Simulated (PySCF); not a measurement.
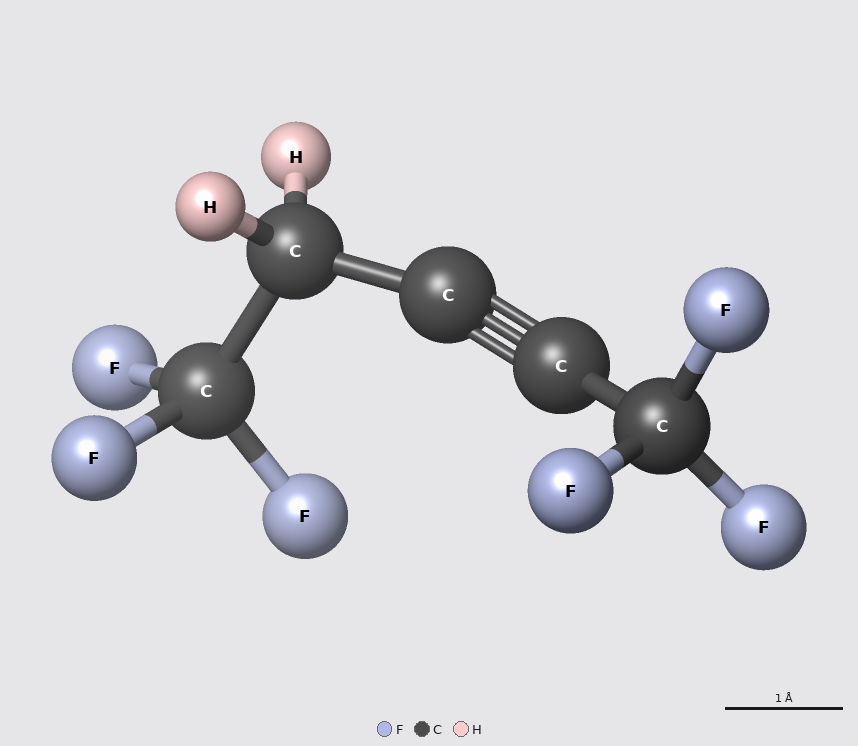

Rendered structure (ball-and-stick style).

Geometry: a frame of a GFN2-xTB molecular-dynamics simulation, not a minimum.

### Count the atoms of each element.

C₅H₂F₆, 13 atoms: 5 carbon, 2 hydrogen and 6 fluorine.

### How many bonds of each kind are drawn?

6 C–F, 4 C–C, 2 C–H.

Time and hardware: the PBE0/pcSseg-1 NMR shielding run behind this (13 atoms in its input) took 89 s on one thread (processor not recorded).
